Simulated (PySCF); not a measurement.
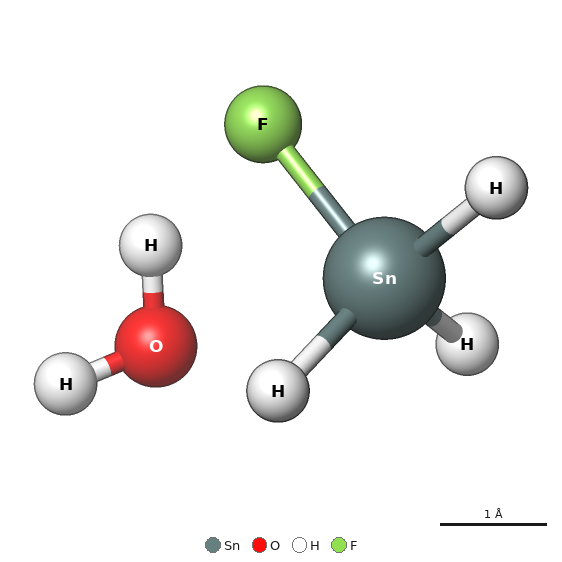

Ball-and-stick drawing of a structure. Every bond is drawn as one stick, whatever its order.

The computed structure is the end point of a PBE0-D4/def2-TZVP optimisation. No frequency run is at hand to confirm it as a minimum.

**Give the formula.**

FH5OSn, 8 atoms: 1 fluorine, 5 hydrogen, 1 oxygen and 1 tin. Judged by distances it falls into 2 fragments: FH3Sn, H2O.

**How many atoms are distinct by symmetry?**

8: 1 Sn, 1 O, 1 H, 1 H, 1 H, 1 H, 1 F, 1 H.

**Count the bonded pairs by element.**

3 Sn–H, 2 O–H, 1 F–Sn. Sticks follow a distance rule.

Time and hardware: the PBE0-D4/def2-TZVP run behind this (8 atoms in its input) needed 4.5 min of wall time on 4 threads of Arm Neoverse V2. The host was shared with other jobs, which can slow a run.
